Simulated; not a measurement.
## Two runs on SiPH₃SBrF

System: SiPH₃SBrF.
Method of the first run: RKS BHLYP-D4/def2-SVP.

Text and figures count atoms from 1; the logs count them from 0 in places.

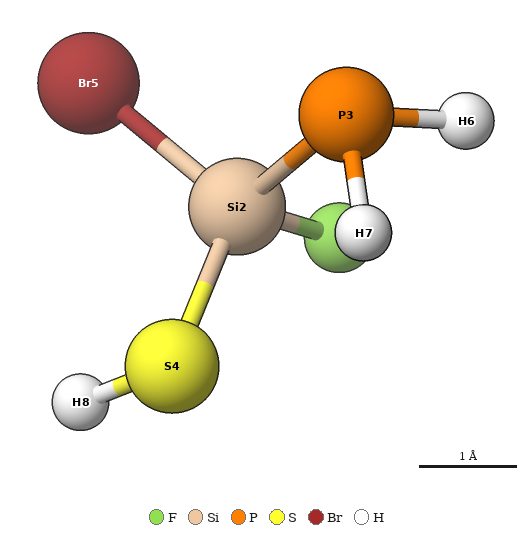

Figure 1. The structure (ball-and-stick view, seen at a tilt; atoms are numbered from 1 in the order of the input).

**Input file, the first run**
```yaml
crystal:
  periodic: [false, false, false]
  atoms:
    - { symbol: F, position_ang: [-0.610958, -1.182761, 1.486503] }
    - { symbol: Si, position_ang: [0.017393, -0.407634, 0.222867] }
    - { symbol: P, position_ang: [-1.106379, 1.513217, -0.00543] }
    - { symbol: S, position_ang: [-0.494545, -1.15825, -1.691092] }
    - { symbol: Br, position_ang: [2.174895, -0.195352, 0.694527] }
    - { symbol: H, position_ang: [-1.943672, 1.256578, 1.106623] }
    - { symbol: H, position_ang: [-2.00172, 0.973507, -0.960409] }
    - { symbol: H, position_ang: [0.444822, -2.116377, -1.704238] }
basis:
  gaussian: { orbitals: def2-SVP }
hamiltonian:
  xc: { name: BHLYP }
  dispersion: d4
output:
  forces: true
```

Launched with:
```bash
dft run input.yaml --threads 1 --pin off --max-ram 2560MiB --backend cpu --events-out ev --progress --plain --runs-dir out
```

Hardware: 1 thread of Arm Neoverse V2, 112 GiB of memory available, shared host.

**Output (the first run)**
```
Engine: dft, aarch64-unknown-linux-gnu
Functional definition: BHLYP
  parameter a = 0.5
  exchange = (1 - a)*b88_x + a*exact_x
  correlation = lyp_c
1072 factors; integrals over basis functions are off by at most 8.9e-4 eV
mean field evaluation 1: about -100794.7073 eV, gradient 3.0e1 eV
mean field evaluation 2: about -100794.5662 eV, gradient 3.5e1 eV
mean field evaluation 4: about -100796.4950 eV, gradient 8.6e-1 eV
mean field evaluation 8: about -100796.6048 eV, gradient 1.0e-1 eV
mean field evaluation 16: about -100796.6049 eV, gradient 8.7e-5 eV
mean field -100796.60488724 eV, -3704.2069072133 hartree, gradient 1.6e-5 eV, S^2 0.000000; 0 other end points of the search recorded, 0 dependent functions left out
the calculation of the forces begins
reference -100796.60505617 eV, -3704.2069134213 hartree; 46, 46 occupied and 69, 69 virtual orbitals, 1072 factors
Total energy: -100797.04811021 eV, -3704.2231953571 hartree
Atom 0 at    -0.610958    -1.182761     1.486503 Å, force     0.175125    -0.374635    -0.122460 eV/Å
Atom 1 at     0.017393    -0.407634     0.222867 Å, force    -0.610333     0.731806    -0.122729 eV/Å
Atom 2 at    -1.106379     1.513217    -0.005430 Å, force     0.056349     0.623845     0.335424 eV/Å
Atom 3 at    -0.494545    -1.158250    -1.691092 Å, force     0.668355    -0.668800     0.266912 eV/Å
Atom 4 at     2.174895    -0.195352     0.694527 Å, force    -0.296859    -0.139313    -0.211325 eV/Å
Atom 5 at    -1.943672     1.256578     1.106623 Å, force     0.000997     0.058086     0.010065 eV/Å
Atom 6 at    -2.001720     0.973507    -0.960409 Å, force     0.030970    -0.053445     0.090007 eV/Å
Atom 7 at     0.444822    -2.116377    -1.704238 Å, force    -0.024604    -0.177543    -0.245894 eV/Å
Dipole moment:     0.014921    -0.154955    -0.173728 e Å
```

The input of the second run differs as follows (lines with − go, lines with + come):
```diff
-    - { symbol: S, position_ang: [-0.494545, -1.15825, -1.691092] }
+    - { symbol: S, position_ang: [0.203934, -2.002227, -1.159602] }
-    - { symbol: H, position_ang: [-1.943672, 1.256578, 1.106623] }
-    - { symbol: H, position_ang: [-2.00172, 0.973507, -0.960409] }
-    - { symbol: H, position_ang: [0.444822, -2.116377, -1.704238] }
+    - { symbol: H, position_ang: [-2.078613, 0.943642, -0.862127] }
+    - { symbol: H, position_ang: [-0.273422, 1.97352, -1.053863] }
+    - { symbol: H, position_ang: [1.243608, -2.582404, -0.540681] }
```

Predict how the results change.

With the same method and basis, the second run lies 2.8 kcal/mol higher. The largest force goes from 0.982 to 1.439 eV/Å.

**Output (the second run)**
```
Engine: dft, aarch64-unknown-linux-gnu
Functional definition: BHLYP
  parameter a = 0.5
  exchange = (1 - a)*b88_x + a*exact_x
  correlation = lyp_c
1072 factors; integrals over basis functions are off by at most 8.2e-4 eV
mean field evaluation 1: about -100794.4909 eV, gradient 3.1e1 eV
mean field evaluation 2: about -100794.3354 eV, gradient 3.6e1 eV
mean field evaluation 4: about -100796.3779 eV, gradient 8.5e-1 eV
mean field evaluation 8: about -100796.4884 eV, gradient 9.8e-2 eV
mean field evaluation 16: about -100796.4885 eV, gradient 7.9e-5 eV
mean field -100796.48849074 eV, -3704.2026297208 hartree, gradient 7.9e-5 eV, S^2 0.000000; 0 other end points of the search recorded, 0 dependent functions left out
the calculation of the forces begins
reference -100796.48865894 eV, -3704.2026359023 hartree; 46, 46 occupied and 69, 69 virtual orbitals, 1072 factors
Total energy: -100796.92606152 eV, -3704.2187101503 hartree
Atom 0 at    -0.610958    -1.182761     1.486503 Å, force    -0.300397     0.438263     0.443554 eV/Å
Atom 1 at     0.017393    -0.407634     0.222867 Å, force     0.718156    -1.165990     0.443187 eV/Å
Atom 2 at    -1.106379     1.513217    -0.005430 Å, force     0.213496    -0.169388    -0.186447 eV/Å
Atom 3 at     0.203934    -2.002227    -1.159602 Å, force    -0.681774    -0.140418    -1.190717 eV/Å
Atom 4 at     2.174895    -0.195352     0.694527 Å, force     0.258437     0.814250     0.441033 eV/Å
Atom 5 at    -2.078613     0.943642    -0.862127 Å, force    -0.055213     0.002194    -0.021129 eV/Å
Atom 6 at    -0.273422     1.973520    -1.053863 Å, force    -0.033427     0.014420    -0.025552 eV/Å
Atom 7 at     1.243608    -2.582404    -0.540681 Å, force    -0.119277     0.206669     0.096072 eV/Å
Dipole moment:    -0.127598     0.297049    -0.297018 e Å
```

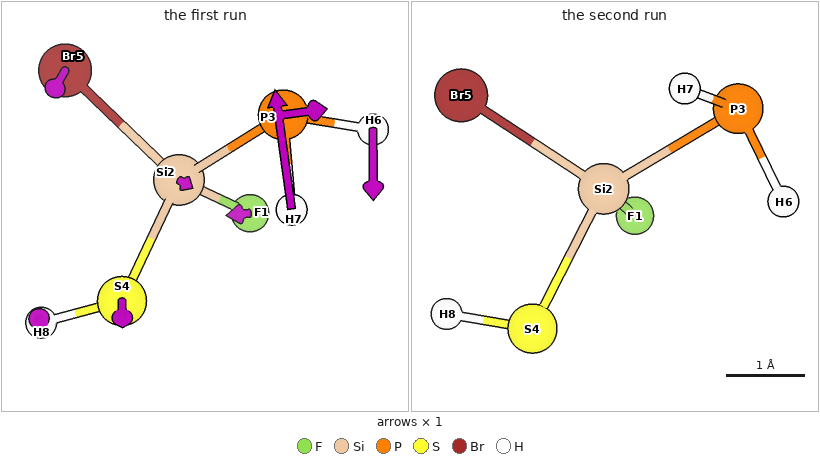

Figure 2. The two input geometries at one scale (ball-and-stick view, seen at a tilt). The pink arrows on the first give the shifts of the atoms after the best rigid fit, at true length. The largest move after the best rigid fit is that of H7, 1.59 Å. Largest moves by element: H 1.59 Å, Br 0.88 Å, P 0.78 Å, S 0.62 Å, F 0.36 Å, Si 0.25 Å.

**The two runs side by side**

```csv
quantity,the first run,the second run
outcome,converged,converged
total energy (hartree),−3704.223195,−3704.218710
largest force (eV/Å),0.982,1.439
basis functions,115,115
wall time (shared host),7.2 s,6.8 s
```
